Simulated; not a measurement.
# Molecular dynamics of CH$_{2}$OS (part 1 of 3)

System: CH$_{2}$OS.
Method: RKS revPBE-D4/def2-SVP.

It belongs to a series of runs on one base structure; here: dynamics from the start. Figures and captions count atoms from 1; the log counts them from 0 in places.

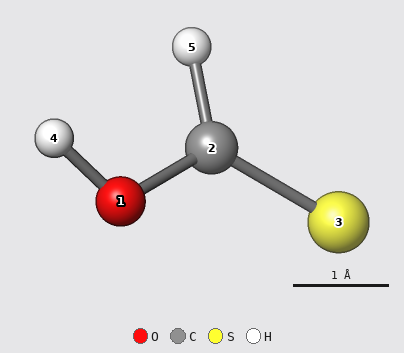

*The starting structure (ball-and-stick view, seen at a tilt; atoms are numbered from 1 in the order of the input).*

The input:
```yaml
crystal:
  periodic: [false, false, false]
  atoms:
    - { symbol: O, position_ang: [-0.973857, -0.28145, 0.096233] }
    - { symbol: C, position_ang: [0.350386, -0.016675, 0.086999] }
    - { symbol: S, position_ang: [1.39799, -0.602355, 1.188175] }
    - { symbol: H, position_ang: [-1.391115, 0.180091, -0.660895] }
    - { symbol: H, position_ang: [0.666495, 0.64679, -0.752012] }
basis:
  gaussian: { orbitals: def2-SVP }
hamiltonian:
  xc: revpbe
  dispersion: d4
md:
  timestep: 1.0
  n_steps: 500
  ensemble: nve_milne
  temperature: 100.0
  initial_velocities: maxwell_boltzmann
  seed: 443045
scf:
  lower_state_search: "off"
```

Machine: 1 thread of Arm Neoverse V2, 24 GiB of memory available, shared host.

Command:
```bash
dft run input.yaml --threads 1 --pin off --max-ram 2048MiB --backend cpu --events-out ev --progress --plain --runs-dir out
```

What the program printed:
```
Engine: dft, aarch64-unknown-linux-gnu
Functional definition: revPBE
  parameter kappa = 1.245
  parameter beta = 0.06672455060314922
  exchange = pbe_x(kappa = kappa, mu = beta*pi^2/3)
  correlation = pbe_c(beta = beta)
these checks for a lower state are left out or cut short: stability, starts, cluster_reference, orbital_swaps, neighbouring_geometries, increment
622 factors; their error is unknown
mean field evaluation 1: about -13938.7362 eV, gradient 4.4e1 eV
mean field evaluation 2: about -13920.2898 eV, gradient 9.8e1 eV
mean field evaluation 4: about -13942.8037 eV, gradient 5.3e0 eV
mean field evaluation 8: about -13942.8306 eV, gradient 1.3e-1 eV
mean field evaluation 16: about -13942.8307 eV, gradient 1.8e-6 eV
mean field -13942.83068059 eV, -512.3895767216 hartree, gradient 1.7e-6 eV, S^2 0.000000; 0 other end points of the search recorded, 0 dependent functions left out
the calculation of the forces begins
reference -13942.83070533 eV, -512.3895776306 hartree; 16, 16 occupied and 40, 40 virtual orbitals, 622 factors
md step     0: t =     0.00 fs  T =   100.0 K  F+E_penalty+E_count = -13943.07865313 eV  E_kin = 0.038778 eV  conserved = -13943.03987513 eV  (15 SCF iters)
these checks for a lower state are left out or cut short: stability, starts, cluster_reference, orbital_swaps, neighbouring_geometries, increment
622 factors; their error is unknown
mean field -13942.82296064 eV, -512.3892930188 hartree, gradient 1.2e-6 eV, S^2 0.000000; 0 other end points of the search recorded, 0 dependent functions left out
the calculation of the forces begins
reference -13942.82298516 eV, -512.3892939198 hartree; 16, 16 occupied and 40, 40 virtual orbitals, 622 factors
md step     1: t =     1.00 fs  T =    81.9 K  F+E_penalty+E_count = -13943.07093108 eV  E_kin = 0.031762 eV  conserved = -13943.03916892 eV  (21 SCF iters, 3 dispersion substeps)
[... from here on the SCF iterations and repeated set-up lines of each step are left out, up to the last step ...]
md step     2: t =     2.00 fs  T =    51.6 K  F+E_penalty+E_count = -13943.05981203 eV  E_kin = 0.020014 eV  conserved = -13943.03979758 eV  (21 SCF iters, 3 dispersion substeps)
md step     3: t =     3.00 fs  T =    46.8 K  F+E_penalty+E_count = -13943.05798771 eV  E_kin = 0.018167 eV  conserved = -13943.03982080 eV  (21 SCF iters, 3 dispersion substeps)
md step     4: t =     4.00 fs  T =    55.3 K  F+E_penalty+E_count = -13943.06147594 eV  E_kin = 0.021429 eV  conserved = -13943.04004712 eV  (21 SCF iters, 3 dispersion substeps)
md step     5: t =     5.00 fs  T =    51.6 K  F+E_penalty+E_count = -13943.05988428 eV  E_kin = 0.020020 eV  conserved = -13943.03986476 eV  (21 SCF iters, 3 dispersion substeps)
md step     6: t =     6.00 fs  T =    32.0 K  F+E_penalty+E_count = -13943.05196706 eV  E_kin = 0.012393 eV  conserved = -13943.03957392 eV  (20 SCF iters, 3 dispersion substeps)
md step     7: t =     7.00 fs  T =    16.5 K  F+E_penalty+E_count = -13943.04625210 eV  E_kin = 0.006415 eV  conserved = -13943.03983732 eV  (20 SCF iters, 3 dispersion substeps)
md step     8: t =     8.00 fs  T =    21.5 K  F+E_penalty+E_count = -13943.04823183 eV  E_kin = 0.008350 eV  conserved = -13943.03988182 eV  (20 SCF iters, 3 dispersion substeps)
md step     9: t =     9.00 fs  T =    38.1 K  F+E_penalty+E_count = -13943.05479457 eV  E_kin = 0.014764 eV  conserved = -13943.04003014 eV  (20 SCF iters, 3 dispersion substeps)
md step    10: t =    10.00 fs  T =    48.7 K  F+E_penalty+E_count = -13943.05846230 eV  E_kin = 0.018876 eV  conserved = -13943.03958667 eV  (20 SCF iters, 3 dispersion substeps)
md step    11: t =    11.00 fs  T =    49.3 K  F+E_penalty+E_count = -13943.05900048 eV  E_kin = 0.019104 eV  conserved = -13943.03989625 eV  (20 SCF iters, 3 dispersion substeps)
md step    12: t =    12.00 fs  T =    58.0 K  F+E_penalty+E_count = -13943.06243656 eV  E_kin = 0.022505 eV  conserved = -13943.03993132 eV  (21 SCF iters, 3 dispersion substeps)
md step    13: t =    13.00 fs  T =    69.4 K  F+E_penalty+E_count = -13943.06701576 eV  E_kin = 0.026917 eV  conserved = -13943.04009884 eV  (21 SCF iters, 3 dispersion substeps)
md step    14: t =    14.00 fs  T =    68.9 K  F+E_penalty+E_count = -13943.06637480 eV  E_kin = 0.026723 eV  conserved = -13943.03965215 eV  (21 SCF iters, 3 dispersion substeps)
md step    15: t =    15.00 fs  T =    55.7 K  F+E_penalty+E_count = -13943.06122168 eV  E_kin = 0.021582 eV  conserved = -13943.03963928 eV  (21 SCF iters, 3 dispersion substeps)
md step    16: t =    16.00 fs  T =    49.8 K  F+E_penalty+E_count = -13943.05922749 eV  E_kin = 0.019310 eV  conserved = -13943.03991724 eV  (21 SCF iters, 3 dispersion substeps)
md step    17: t =    17.00 fs  T =    56.1 K  F+E_penalty+E_count = -13943.06166608 eV  E_kin = 0.021751 eV  conserved = -13943.03991540 eV  (21 SCF iters, 3 dispersion substeps)
md step    18: t =    18.00 fs  T =    57.4 K  F+E_penalty+E_count = -13943.06211238 eV  E_kin = 0.022268 eV  conserved = -13943.03984485 eV  (21 SCF iters, 3 dispersion substeps)
md step    19: t =    19.00 fs  T =    39.4 K  F+E_penalty+E_count = -13943.05482493 eV  E_kin = 0.015281 eV  conserved = -13943.03954416 eV  (21 SCF iters, 3 dispersion substeps)
md step    20: t =    20.00 fs  T =    16.2 K  F+E_penalty+E_count = -13943.04637003 eV  E_kin = 0.006291 eV  conserved = -13943.04007888 eV  (21 SCF iters, 3 dispersion substeps)
md step    21: t =    21.00 fs  T =    21.8 K  F+E_penalty+E_count = -13943.04845125 eV  E_kin = 0.008455 eV  conserved = -13943.03999657 eV  (21 SCF iters, 3 dispersion substeps)
md step    22: t =    22.00 fs  T =    49.2 K  F+E_penalty+E_count = -13943.05910841 eV  E_kin = 0.019083 eV  conserved = -13943.04002568 eV  (21 SCF iters, 3 dispersion substeps)
md step    23: t =    23.00 fs  T =    64.3 K  F+E_penalty+E_count = -13943.06447968 eV  E_kin = 0.024953 eV  conserved = -13943.03952658 eV  (21 SCF iters, 3 dispersion substeps)
md step    24: t =    24.00 fs  T =    50.7 K  F+E_penalty+E_count = -13943.05945345 eV  E_kin = 0.019649 eV  conserved = -13943.03980407 eV  (21 SCF iters, 3 dispersion substeps)
md step    25: t =    25.00 fs  T =    37.2 K  F+E_penalty+E_count = -13943.05438542 eV  E_kin = 0.014441 eV  conserved = -13943.03994470 eV  (21 SCF iters, 3 dispersion substeps)
md step    26: t =    26.00 fs  T =    47.8 K  F+E_penalty+E_count = -13943.05842504 eV  E_kin = 0.018555 eV  conserved = -13943.03987015 eV  (21 SCF iters, 3 dispersion substeps)
md step    27: t =    27.00 fs  T =    74.5 K  F+E_penalty+E_count = -13943.06858565 eV  E_kin = 0.028899 eV  conserved = -13943.03968676 eV  (21 SCF iters, 3 dispersion substeps)
md step    28: t =    28.00 fs  T =    83.7 K  F+E_penalty+E_count = -13943.07211556 eV  E_kin = 0.032461 eV  conserved = -13943.03965430 eV  (20 SCF iters, 3 dispersion substeps)
md step    29: t =    29.00 fs  T =    62.6 K  F+E_penalty+E_count = -13943.06441130 eV  E_kin = 0.024287 eV  conserved = -13943.04012397 eV  (20 SCF iters, 3 dispersion substeps)
md step    30: t =    30.00 fs  T =    40.5 K  F+E_penalty+E_count = -13943.05561074 eV  E_kin = 0.015707 eV  conserved = -13943.03990364 eV  (20 SCF iters, 3 dispersion substeps)
md step    31: t =    31.00 fs  T =    41.2 K  F+E_penalty+E_count = -13943.05589391 eV  E_kin = 0.015961 eV  conserved = -13943.03993337 eV  (20 SCF iters, 3 dispersion substeps)
md step    32: t =    32.00 fs  T =    53.4 K  F+E_penalty+E_count = -13943.06031467 eV  E_kin = 0.020709 eV  conserved = -13943.03960531 eV  (20 SCF iters, 3 dispersion substeps)
md step    33: t =    33.00 fs  T =    50.4 K  F+E_penalty+E_count = -13943.05952012 eV  E_kin = 0.019548 eV  conserved = -13943.03997224 eV  (20 SCF iters, 3 dispersion substeps)
md step    34: t =    34.00 fs  T =    37.5 K  F+E_penalty+E_count = -13943.05439361 eV  E_kin = 0.014543 eV  conserved = -13943.03985083 eV  (20 SCF iters, 3 dispersion substeps)
md step    35: t =    35.00 fs  T =    31.7 K  F+E_penalty+E_count = -13943.05211335 eV  E_kin = 0.012295 eV  conserved = -13943.03981801 eV  (21 SCF iters, 3 dispersion substeps)
md step    36: t =    36.00 fs  T =    42.2 K  F+E_penalty+E_count = -13943.05599425 eV  E_kin = 0.016362 eV  conserved = -13943.03963201 eV  (21 SCF iters, 3 dispersion substeps)
md step    37: t =    37.00 fs  T =    53.3 K  F+E_penalty+E_count = -13943.06048943 eV  E_kin = 0.020660 eV  conserved = -13943.03982924 eV  (20 SCF iters, 3 dispersion substeps)
md step    38: t =    38.00 fs  T =    54.8 K  F+E_penalty+E_count = -13943.06131455 eV  E_kin = 0.021234 eV  conserved = -13943.04008012 eV  (20 SCF iters, 3 dispersion substeps)
md step    39: t =    39.00 fs  T =    57.4 K  F+E_penalty+E_count = -13943.06205771 eV  E_kin = 0.022260 eV  conserved = -13943.03979752 eV  (20 SCF iters, 3 dispersion substeps)
md step    40: t =    40.00 fs  T =    70.0 K  F+E_penalty+E_count = -13943.06699239 eV  E_kin = 0.027159 eV  conserved = -13943.03983327 eV  (21 SCF iters, 3 dispersion substeps)
md step    41: t =    41.00 fs  T =    76.9 K  F+E_penalty+E_count = -13943.06958009 eV  E_kin = 0.029823 eV  conserved = -13943.03975659 eV  (21 SCF iters, 3 dispersion substeps)
md step    42: t =    42.00 fs  T =    62.4 K  F+E_penalty+E_count = -13943.06427536 eV  E_kin = 0.024199 eV  conserved = -13943.04007653 eV  (21 SCF iters, 3 dispersion substeps)
md step    43: t =    43.00 fs  T =    44.3 K  F+E_penalty+E_count = -13943.05690386 eV  E_kin = 0.017177 eV  conserved = -13943.03972676 eV  (21 SCF iters, 3 dispersion substeps)
md step    44: t =    44.00 fs  T =    40.8 K  F+E_penalty+E_count = -13943.05561748 eV  E_kin = 0.015827 eV  conserved = -13943.03979088 eV  (21 SCF iters, 3 dispersion substeps)
md step    45: t =    45.00 fs  T =    50.9 K  F+E_penalty+E_count = -13943.05941729 eV  E_kin = 0.019723 eV  conserved = -13943.03969414 eV  (21 SCF iters, 3 dispersion substeps)
md step    46: t =    46.00 fs  T =    49.5 K  F+E_penalty+E_count = -13943.05917112 eV  E_kin = 0.019195 eV  conserved = -13943.03997660 eV  (21 SCF iters, 3 dispersion substeps)
md step    47: t =    47.00 fs  T =    28.1 K  F+E_penalty+E_count = -13943.05079158 eV  E_kin = 0.010899 eV  conserved = -13943.03989254 eV  (21 SCF iters, 3 dispersion substeps)
md step    48: t =    48.00 fs  T =     7.9 K  F+E_penalty+E_count = -13943.04283094 eV  E_kin = 0.003078 eV  conserved = -13943.03975275 eV  (21 SCF iters, 3 dispersion substeps)
md step    49: t =    49.00 fs  T =    19.7 K  F+E_penalty+E_count = -13943.04748128 eV  E_kin = 0.007628 eV  conserved = -13943.03985284 eV  (21 SCF iters, 3 dispersion substeps)
md step    50: t =    50.00 fs  T =    51.4 K  F+E_penalty+E_count = -13943.05987861 eV  E_kin = 0.019929 eV  conserved = -13943.03994992 eV  (21 SCF iters, 3 dispersion substeps)
md step    51: t =    51.00 fs  T =    65.8 K  F+E_penalty+E_count = -13943.06552117 eV  E_kin = 0.025521 eV  conserved = -13943.03999986 eV  (21 SCF iters, 3 dispersion substeps)
md step    52: t =    52.00 fs  T =    54.7 K  F+E_penalty+E_count = -13943.06077170 eV  E_kin = 0.021197 eV  conserved = -13943.03957502 eV  (21 SCF iters, 3 dispersion substeps)
md step    53: t =    53.00 fs  T =    43.4 K  F+E_penalty+E_count = -13943.05664220 eV  E_kin = 0.016828 eV  conserved = -13943.03981425 eV  (21 SCF iters, 3 dispersion substeps)
md step    54: t =    54.00 fs  T =    56.9 K  F+E_penalty+E_count = -13943.06188779 eV  E_kin = 0.022053 eV  conserved = -13943.03983487 eV  (21 SCF iters, 3 dispersion substeps)
md step    55: t =    55.00 fs  T =    80.4 K  F+E_penalty+E_count = -13943.07125089 eV  E_kin = 0.031195 eV  conserved = -13943.04005612 eV  (20 SCF iters, 3 dispersion substeps)
md step    56: t =    56.00 fs  T =    84.7 K  F+E_penalty+E_count = -13943.07248782 eV  E_kin = 0.032838 eV  conserved = -13943.03965013 eV  (20 SCF iters, 3 dispersion substeps)
md step    57: t =    57.00 fs  T =    61.3 K  F+E_penalty+E_count = -13943.06356672 eV  E_kin = 0.023788 eV  conserved = -13943.03977873 eV  (20 SCF iters, 3 dispersion substeps)
md step    58: t =    58.00 fs  T =    42.2 K  F+E_penalty+E_count = -13943.05632217 eV  E_kin = 0.016382 eV  conserved = -13943.03993971 eV  (20 SCF iters, 3 dispersion substeps)
md step    59: t =    59.00 fs  T =    41.7 K  F+E_penalty+E_count = -13943.05623593 eV  E_kin = 0.016168 eV  conserved = -13943.04006797 eV  (20 SCF iters, 3 dispersion substeps)
md step    60: t =    60.00 fs  T =    45.0 K  F+E_penalty+E_count = -13943.05725283 eV  E_kin = 0.017437 eV  conserved = -13943.03981541 eV  (20 SCF iters, 3 dispersion substeps)
md step    61: t =    61.00 fs  T =    38.0 K  F+E_penalty+E_count = -13943.05428568 eV  E_kin = 0.014741 eV  conserved = -13943.03954480 eV  (20 SCF iters, 3 dispersion substeps)
md step    62: t =    62.00 fs  T =    29.6 K  F+E_penalty+E_count = -13943.05136383 eV  E_kin = 0.011485 eV  conserved = -13943.03987920 eV  (20 SCF iters, 3 dispersion substeps)
md step    63: t =    63.00 fs  T =    32.3 K  F+E_penalty+E_count = -13943.05244731 eV  E_kin = 0.012532 eV  conserved = -13943.03991491 eV  (20 SCF iters, 3 dispersion substeps)
md step    64: t =    64.00 fs  T =    42.6 K  F+E_penalty+E_count = -13943.05648366 eV  E_kin = 0.016521 eV  conserved = -13943.03996276 eV  (20 SCF iters, 3 dispersion substeps)
md step    65: t =    65.00 fs  T =    50.4 K  F+E_penalty+E_count = -13943.05904887 eV  E_kin = 0.019549 eV  conserved = -13943.03949943 eV  (20 SCF iters, 3 dispersion substeps)
md step    66: t =    66.00 fs  T =    50.5 K  F+E_penalty+E_count = -13943.05956809 eV  E_kin = 0.019591 eV  conserved = -13943.03997755 eV  (20 SCF iters, 3 dispersion substeps)
md step    67: t =    67.00 fs  T =    60.2 K  F+E_penalty+E_count = -13943.06336649 eV  E_kin = 0.023346 eV  conserved = -13943.04002041 eV  (20 SCF iters, 3 dispersion substeps)
md step    68: t =    68.00 fs  T =    78.1 K  F+E_penalty+E_count = -13943.07031194 eV  E_kin = 0.030289 eV  conserved = -13943.04002323 eV  (21 SCF iters, 3 dispersion substeps)
md step    69: t =    69.00 fs  T =    83.8 K  F+E_penalty+E_count = -13943.07214026 eV  E_kin = 0.032508 eV  conserved = -13943.03963235 eV  (21 SCF iters, 3 dispersion substeps)
md step    70: t =    70.00 fs  T =    64.5 K  F+E_penalty+E_count = -13943.06467402 eV  E_kin = 0.024995 eV  conserved = -13943.03967862 eV  (21 SCF iters, 3 dispersion substeps)
md step    71: t =    71.00 fs  T =    43.1 K  F+E_penalty+E_count = -13943.05667246 eV  E_kin = 0.016698 eV  conserved = -13943.03997470 eV  (21 SCF iters, 3 dispersion substeps)
md step    72: t =    72.00 fs  T =    42.8 K  F+E_penalty+E_count = -13943.05647641 eV  E_kin = 0.016594 eV  conserved = -13943.03988222 eV  (21 SCF iters, 3 dispersion substeps)
md step    73: t =    73.00 fs  T =    56.6 K  F+E_penalty+E_count = -13943.06173037 eV  E_kin = 0.021953 eV  conserved = -13943.03977731 eV  (21 SCF iters, 3 dispersion substeps)
md step    74: t =    74.00 fs  T =    55.8 K  F+E_penalty+E_count = -13943.06114793 eV  E_kin = 0.021622 eV  conserved = -13943.03952621 eV  (21 SCF iters, 3 dispersion substeps)
md step    75: t =    75.00 fs  T =    28.1 K  F+E_penalty+E_count = -13943.05104210 eV  E_kin = 0.010897 eV  conserved = -13943.04014474 eV  (21 SCF iters, 3 dispersion substeps)
md step    76: t =    76.00 fs  T =     9.2 K  F+E_penalty+E_count = -13943.04354656 eV  E_kin = 0.003569 eV  conserved = -13943.03997714 eV  (21 SCF iters, 3 dispersion substeps)
md step    77: t =    77.00 fs  T =    25.6 K  F+E_penalty+E_count = -13943.04985544 eV  E_kin = 0.009908 eV  conserved = -13943.03994756 eV  (21 SCF iters, 3 dispersion substeps)
md step    78: t =    78.00 fs  T =    58.4 K  F+E_penalty+E_count = -13943.06223802 eV  E_kin = 0.022632 eV  conserved = -13943.03960617 eV  (21 SCF iters, 3 dispersion substeps)
md step    79: t =    79.00 fs  T =    66.3 K  F+E_penalty+E_count = -13943.06561634 eV  E_kin = 0.025714 eV  conserved = -13943.03990213 eV  (21 SCF iters, 3 dispersion substeps)
md step    80: t =    80.00 fs  T =    52.1 K  F+E_penalty+E_count = -13943.06014519 eV  E_kin = 0.020207 eV  conserved = -13943.03993851 eV  (21 SCF iters, 3 dispersion substeps)
md step    81: t =    81.00 fs  T =    43.5 K  F+E_penalty+E_count = -13943.05663020 eV  E_kin = 0.016875 eV  conserved = -13943.03975531 eV  (21 SCF iters, 3 dispersion substeps)
md step    82: t =    82.00 fs  T =    56.1 K  F+E_penalty+E_count = -13943.06147180 eV  E_kin = 0.021764 eV  conserved = -13943.03970810 eV  (21 SCF iters, 3 dispersion substeps)
md step    83: t =    83.00 fs  T =    72.7 K  F+E_penalty+E_count = -13943.06793395 eV  E_kin = 0.028193 eV  conserved = -13943.03974050 eV  (21 SCF iters, 3 dispersion substeps)
md step    84: t =    84.00 fs  T =    68.5 K  F+E_penalty+E_count = -13943.06667237 eV  E_kin = 0.026567 eV  conserved = -13943.04010571 eV  (20 SCF iters, 3 dispersion substeps)
md step    85: t =    85.00 fs  T =    49.0 K  F+E_penalty+E_count = -13943.05879559 eV  E_kin = 0.019011 eV  conserved = -13943.03978508 eV  (20 SCF iters, 3 dispersion substeps)
md step    86: t =    86.00 fs  T =    36.3 K  F+E_penalty+E_count = -13943.05394266 eV  E_kin = 0.014059 eV  conserved = -13943.03988398 eV  (20 SCF iters, 3 dispersion substeps)
md step    87: t =    87.00 fs  T =    37.7 K  F+E_penalty+E_count = -13943.05436365 eV  E_kin = 0.014623 eV  conserved = -13943.03974021 eV  (20 SCF iters, 3 dispersion substeps)
md step    88: t =    88.00 fs  T =    37.0 K  F+E_penalty+E_count = -13943.05439525 eV  E_kin = 0.014339 eV  conserved = -13943.04005600 eV  (20 SCF iters, 3 dispersion substeps)
md step    89: t =    89.00 fs  T =    33.5 K  F+E_penalty+E_count = -13943.05278369 eV  E_kin = 0.012982 eV  conserved = -13943.03980200 eV  (20 SCF iters, 3 dispersion substeps)
md step    90: t =    90.00 fs  T =    34.7 K  F+E_penalty+E_count = -13943.05316158 eV  E_kin = 0.013450 eV  conserved = -13943.03971190 eV  (20 SCF iters, 3 dispersion substeps)
md step    91: t =    91.00 fs  T =    46.6 K  F+E_penalty+E_count = -13943.05779186 eV  E_kin = 0.018069 eV  conserved = -13943.03972262 eV  (21 SCF iters, 3 dispersion substeps)
md step    92: t =    92.00 fs  T =    58.2 K  F+E_penalty+E_count = -13943.06250112 eV  E_kin = 0.022580 eV  conserved = -13943.03992075 eV  (21 SCF iters, 3 dispersion substeps)
md step    93: t =    93.00 fs  T =    58.7 K  F+E_penalty+E_count = -13943.06272254 eV  E_kin = 0.022771 eV  conserved = -13943.03995122 eV  (21 SCF iters, 3 dispersion substeps)
md step    94: t =    94.00 fs  T =    55.0 K  F+E_penalty+E_count = -13943.06101223 eV  E_kin = 0.021336 eV  conserved = -13943.03967610 eV  (21 SCF iters, 3 dispersion substeps)
md step    95: t =    95.00 fs  T =    65.6 K  F+E_penalty+E_count = -13943.06536140 eV  E_kin = 0.025456 eV  conserved = -13943.03990568 eV  (21 SCF iters, 3 dispersion substeps)
md step    96: t =    96.00 fs  T =    84.8 K  F+E_penalty+E_count = -13943.07276523 eV  E_kin = 0.032887 eV  conserved = -13943.03987817 eV  (21 SCF iters, 3 dispersion substeps)
md step    97: t =    97.00 fs  T =    81.2 K  F+E_penalty+E_count = -13943.07150528 eV  E_kin = 0.031475 eV  conserved = -13943.04002989 eV  (21 SCF iters, 3 dispersion substeps)
md step    98: t =    98.00 fs  T =    53.2 K  F+E_penalty+E_count = -13943.06027819 eV  E_kin = 0.020626 eV  conserved = -13943.03965240 eV  (21 SCF iters, 3 dispersion substeps)
```

Time and hardware: the revPBE-D4/def2-SVP dynamics run behind this (5 atoms in its input) took 4.8 min (wall time) on one thread of Arm Neoverse V2. The machine was shared, so the time is rough. The program was a development build.
